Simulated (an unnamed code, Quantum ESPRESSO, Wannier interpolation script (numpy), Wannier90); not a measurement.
# 2H WTe2 monolayer: Hall conductivities by two programs, part 2 of 2

Aim: run one cell of 2H WTe2 monolayer through two programs and see how far the Hall conductivities agree.

unnamed code, and Quantum ESPRESSO with Wannier90; PBE, plane waves, spinors with spin–orbit coupling; Wannier interpolation.

So far. Step 7 (Sums over the zone): On the meshes from coarse to fine the spin Hall component z:xy at 100 K reads 0.041, 0.027 and 0.027 (hbar/e) e²/h. The value is small. Step 8 (SCF on spinors, Quantum ESPRESSO): The run, held to time reversal, converged; its Fermi energy lies at 3.15 eV on this program's zero.

### Step 9. Non-self-consistent run

Level of this step: PBE plane-wave DFT on spinors with spin-orbit coupling, PseudoDojo norm-conserving fully relativistic potentials (Quantum ESPRESSO).

This interface needs every point of a uniform mesh, without symmetry, and many empty states for the outer window.

Contents of nscf.in:

```
&control
  calculation = 'nscf', prefix = 'w', outdir = './tmp', pseudo_dir = './pseudo', verbosity = 'low'
/
&system
  ibrav = 0, nat = 3, ntyp = 2
  ecutwfc = 68
  occupations = 'smearing', smearing = 'fd', degauss = 0.003675
  nbnd = 122
  noncolin = .true., lspinorb = .true.
  nosym = .true., noinv = .true.
/
&electrons
  conv_thr = 1e-09, mixing_beta = 0.4, mixing_mode = 'plain', electron_maxstep = 100, diago_full_acc = .true.
/
CELL_PARAMETERS angstrom
 3.55861881 0.00000000 0.00000000
 -1.77930940 3.08185429 0.00000000
 0.00000000 0.00000000 16.89000000
ATOMIC_SPECIES
 W 1.0 W.upf
 Te 1.0 Te.upf
ATOMIC_POSITIONS crystal
 W 0.00000000 -0.00000000 0.50000000
 Te 0.33333333 0.66666667 0.60737705
 Te 0.33333333 0.66666667 0.39262295
K_POINTS crystal
25
 0.0000000000 0.0000000000 0.0000000000 0.04000000
 0.0000000000 0.2000000000 0.0000000000 0.04000000
 0.0000000000 0.4000000000 0.0000000000 0.04000000
 ... (the rest of the uniform mesh)
```

The run is started by

```sh
$ OMP_NUM_THREADS=1 mpirun -n 4 pw.x -nk 4 -in nscf.in > nscf.out
```

The program printed:

```text
[excerpt: banner, timings and solver notes left out]
[banner, memory and clock lines left out]
     bravais-lattice index     =            0
     lattice parameter (alat)  =       6.7248  a.u.
     unit-cell volume          =    1250.0282 (a.u.)^3
     number of atoms/cell      =            3
     number of atomic types    =            2
     number of electrons       =        46.00
     number of Kohn-Sham states=          122
     kinetic-energy cutoff     =      68.0000  Ry
     charge density cutoff     =     272.0000  Ry
[...]
16.0012  16.0281  16.3044  16.3137  16.6464  16.6535  16.7071  16.7133
    17.7934  17.8474  18.3879  18.4200  18.4895  18.4944  19.0478  19.0993
    19.1216  19.1342  19.4813  19.4982  19.8892  19.9236  20.1645  20.1770
    20.2468  20.2771  21.1878  21.2029  21.5479  21.5723  22.0342  22.0607
    22.0985  22.2118
     the Fermi energy is     3.0943 ev
     (compare with:     3.1466 eV, computed in scf)
     XML data file, pseudopotentials, collected wavefunctions
```

### Step 10. Overlaps, projections and spin matrices

Overlaps between neighbouring points give spreads and the position operator; the spin matrices serve the spin current.

Contents of pw2wan.in:

```
&inputpp
  outdir = './tmp', prefix = 'w', seedname = 'w'
  write_mmn = .true., write_amn = .true., write_spn = .true., spn_formatted = .true.
/
```

The run is started by

```sh
$ OMP_NUM_THREADS=1 mpirun -n 4 pw2wannier90.x -in pw2wan.in > pw2wannier90.out
```

The program printed:

```text
[excerpt: banner, timings and solver notes left out]
[banner, memory and clock lines left out]
     Reading nscf_save data
     ./tmp/w.save/
     IMPORTANT: XC functional enforced from input :
     Exchange-correlation= PBE
                           (   1   4   3   4   0   0   0)
     Any further DFT definition will be discarded
     Please, verify this is what you really want
     Reading collected, re-writing distributed wavefunctions
      Spin CASE ( non-collinear )
  Wannier mode is: standalone
  -----------------
  *** Reading nnkp
  -----------------
[...]
0.000000    0.000000    2.373112  2  1  1    1.000000
[... cut ...]
  *** Compute  A projections
  Number of local k points =       25
  AMN calculated
  ---------------
  *** Compute  M
  ---------------
  Number of local k points =       25
  MMN calculated
  ------------------
  *** Compute  Spin
  ------------------
  Number of local k points =       25
  SPIN calculated
  *** Orbital terms are not computed
  *** SHC terms are not computed
  ----------------
  *** Write bands
  ----------------
  *** Plot info is not printed
  *** Parity info is not printed
  ------------
  *** Stop pp
  ------------
     Internal routines:
     Internal routines:
```

### Step 11. Wannier90

The subspace is chosen for smoothness across the zone with the frozen states kept; with no localisation steps the functions are the projections of the trial orbitals on that subspace.

Contents of w.win:

```
num_wann = 28
num_bands = 94
exclude_bands = 1-28
dis_win_max = 21.42
dis_froz_max = 6.27
dis_num_iter = 100
dis_conv_tol = 1e-7
dis_mix_ratio = 0.8
num_iter = 0
conv_tol = 1e-6
conv_window = 4
num_print_cycles = 50
guiding_centres = true
spinors = true
spn_formatted = true
write_u_matrices = true
begin projections
f=0.000000,-0.000000,0.500000:s;d
f=0.333333,0.666667,0.607377:s;p
f=0.333333,0.666667,0.392623:s;p
end projections
begin unit_cell_cart
ang
 3.55861881 0.00000000 0.00000000
 -1.77930940 3.08185429 0.00000000
 0.00000000 0.00000000 16.89000000
end unit_cell_cart
begin atoms_frac
W 0.00000000 -0.00000000 0.50000000
Te 0.33333333 0.66666667 0.60737705
Te 0.33333333 0.66666667 0.39262295
end atoms_frac
mp_grid = 5 5 1
begin kpoints
 0.0000000000 0.0000000000 0.0000000000
 0.0000000000 0.2000000000 0.0000000000
 0.0000000000 0.4000000000 0.0000000000
 ... (the rest of the uniform mesh)
end kpoints
```

The run is started by

```sh
$ OMP_NUM_THREADS=1 mpirun -n 4 wannier90.x w > wannier90.out
```

The program printed:

```text
[excerpt: banners, tables of k-points and intermediate centres left out]
                                    SYSTEM
                                    ------
                              Lattice Vectors (Ang)
                    a_1     3.558619   0.000000   0.000000
                    a_2    -1.779309   3.081854   0.000000
                    a_3     0.000000   0.000000  16.890000
                   Unit Cell Volume:     185.23507  (Ang^3)
                        Reciprocal-Space Vectors (Ang^-1)
                    b_1     1.765625   1.019384  -0.000000
[...]
 All done: wannier90 exiting
```

Read from the output:

```yaml
gauge_invariant_spread: 46.65 Å²
diagonal_spread: 0.6326 Å²
off_diagonal_spread: 17.36 Å²
total_spread: 64.64 Å²
```

Interpolated by postw90 (geninterp) along a path through the zone, the model misses the run's bands near the Fermi energy by 48 meV r.m.s. (182 meV at most).

### Step 12. Interpolation on dense meshes

The same sums are made on Wannier90's model.

A script takes Wannier90's subspace and gauge as they are, with no iterations of its own, and reads the exact spin matrices. Pairs of states closer than 0.02 eV are damped in the spin and orbital sums (the key broadening serves the optics alone). Meshes are rounded to multiples of the Wannier mesh, and the results are averaged over the point group, which imposes its zeros and equalities. The cell holds 16.9 Å along the normal, vacuum included. Logs give S/cm of that cell; tables and results give the sheet's conductance, and components with a current or field along the normal have no meaning.

Contents of berry.in:

```
seed = w
model = wannier90
reduce_mesh = true
fermi_energy = 3.15910
temperature = 100
threads = 4
meshes = 55 55 1  115 115 1  170 170 1
outer_window = -10.68 21.42
frozen_window = -10.68 6.27
broadening = 0.2
plane = -0.5 -0.5 -0.0  1 0 0  0 1 0
plane_points = 61
```

The run is started by

```sh
$ python berry.py berry.in
```

The program printed:

```text
Wannier interpolation of Berry-phase quantities

 bands 94, functions 28, k-points 25 (5 5 1), neighbours 8
 states in the outer window: 80 to 92; frozen: 24 to 26
 subspace: Omega_I = 46.6461 A^2 [...]; least singular value of the projections 2.42e-01; [...]; share on the trial orbitals 0.9150
 total spread 64.6397 A^2
   n      centre (A)                     spread (A^2)
   1    0.0000    0.0000    8.4450     3.8821
   2    0.0000    0.0000    8.4450     3.8821
   3    0.0000    0.0000    8.4450     1.8509
   4    0.0000    0.0000    8.4450     1.8509
   5    0.0000   -0.0017    8.4450     1.9267
   6    0.0000   -0.0017    8.4450     1.9267
[...]
sums are averaged over 24 operations of the point group (12 with time reversal)
 model ready after 1 s

 anomalous Hall conductivity at the Fermi level (S/cm)
   mesh            T = 0: yz          zx          xy    |  T: yz          zx          xy       seconds   points summed
   55   55    1          0.0         0.0         0.0  |         0.0         0.0         0.0       1.0      3025
  115  115    1          0.0         0.0         0.0  |         0.0         0.0         0.0       0.5      1400
  170  170    1          0.0         0.0         0.0  |         0.0         0.0         0.0       1.0      2850
 mesh 55 55 1: spin Hall z:xy x:yz y:zx       9.1       4.0       2.7; orbital     385.1     156.6     482.4; Nernst   0.000   0.000   0.000
 mesh 115 115 1: spin Hall z:xy x:yz y:zx       9.1       4.0       2.7; orbital     385.1     156.6     482.4; Nernst   0.000   0.000   0.000
 mesh 170 170 1: spin Hall z:xy x:yz y:zx       9.1       4.0       2.7; orbital     385.1     156.6     482.4; Nernst   0.000   0.000   0.000
 largest part removed by the averaging on the shifted mesh 55 55 1 (noise of model and mesh): ahc 0, shc 0, ohc 0

 at the Fermi level, T = 100 K: states below 18.000, density of states 0.000 /eV a cell
[...]
plasma energies xx yy zz (eV):    0.000    0.000    0.000
[...]
spin Hall conductivity ((hbar/e) S/cm); rows current, columns field
   x         0.0        0.0        0.0
             0.0        0.0        4.0
             0.0       -2.7        0.0
   y         0.0        0.0       -4.0
             0.0        0.0        0.0
             2.7        0.0        0.0
   z         0.0        9.1        0.0
            -9.1        0.0        0.0
             0.0        0.0        0.0
 orbital (atom-centred) Hall conductivity ((hbar/e) S/cm); rows current, columns field
   x         0.0        0.0        0.0
             0.0        0.0      156.6
             0.0     -482.4        0.0
   y         0.0        0.0     -156.6
             0.0        0.0        0.0
           482.4        0.0        0.0
   z         0.0      385.1        0.0
          -385.1        0.0        0.0
             0.0        0.0        0.0
[...]
curvature map on 61 x 61 points: largest |Omega| x y z (A^2)        0.0        0.0       91.1

 done after 5 s
```

It took 5 s on 4 threads; peak memory 0.19 GiB; 12 s of CPU time.

The model follows the run's bands within 2.12 eV of the Fermi energy to 48 meV r.m.s. and 182 meV at worst, inside the 50 and 400 meV that were set as limits.

On the meshes from coarse to fine the spin Hall component z:xy at 100 K reads 0.040, 0.040 and 0.040 (hbar/e) e²/h. The value is small.

### Step 13. Side by side

Potentials: PAW in the unnamed code, norm-conserving in Quantum ESPRESSO. Cutoffs 420 and 925.2 eV, self-consistent meshes 7×7×1 and 7×7×1, smearing 0.05 and 0.05 eV.

```csv
quantity,unnamed code,Quantum ESPRESSO
spin Hall conductivity ((hbar/e) e²/h),0.027,0.04
"miss along the path near the Fermi energy, r.m.s. (eV)",0.02674,0.0483
```

The runs together. Spin Hall conductivity against shift of the Fermi energy, zero at the neutral filling; values in (hbar/e) e²/h:

```csv
shift of the Fermi energy (eV),unnamed code,Quantum ESPRESSO
-1.50,-1.25,-1.47
-1.25,-0.361,-0.29
-1.00,-0.323,-0.296
-0.75,-0.244,-0.266
-0.50,-0.09,-0.197
-0.25,0.027,-0.056
0.00,0.027,0.04
0.25,0.027,0.04
0.50,0.033,0.007
0.75,-0.044,-0.067
1.00,0.928,0.875
1.25,1.42,1.20
1.50,0.619,0.81
```

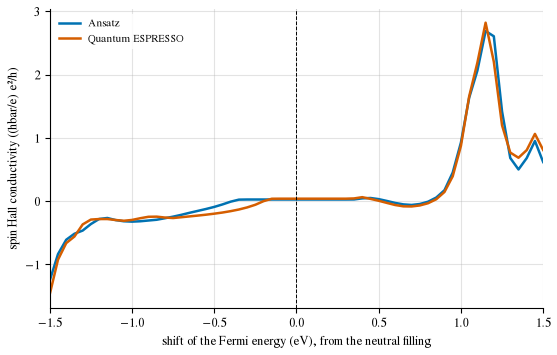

Spin Hall conductivity against shift of the Fermi energy.

### Step 14. Outcome

| Quantity | Value |
| --- | --- |
| spin Hall conductivity, the unnamed code | 0.027 (hbar/e) e²/h |
| spin Hall conductivity, Quantum ESPRESSO | 0.04 (hbar/e) e²/h |
| direct gap between filled and empty bands | open |
| Z₂ index of the sheet | 0 |

What this shows: At the Fermi energy the spin Hall values are small in both programs, 0.027 and 0.04. The Z₂ index is 0: no edge states are protected by time reversal. Both models are summed by one script on like meshes, so this tests the states and the Wannier functions, not the sum. The spin operators differ too: projected for the unnamed code, exact for Quantum ESPRESSO. The orbital Hall values in the logs, 1.57 and 1.68, use the same shells but different trial orbitals. Only the intrinsic part is computed; wherever there are carriers, scattering adds side-jump and skew parts of either sign.

[Logs and program files are shortened in this print: banners, set-up blocks, solver, clock and traceback lines can be left out without a mark of their own.]

[Logs are printed without paths, hosts, clocks, repeated set-up lines and the standing remarks that a program may print on its own settings, such as how far it seeks lower states.]

[Hosts, paths, dates, database ids (printed as entryN), source tags and the programs' standing remarks are cut or masked in the printed files.]

[Where a cell is said to come from a database of computed structures, the database is the Materials Project.]

[Lattice constants of own cells that a recipe calls measured were typed without a cited source.]

[This study's Quantum ESPRESSO runs used version 7.5.]
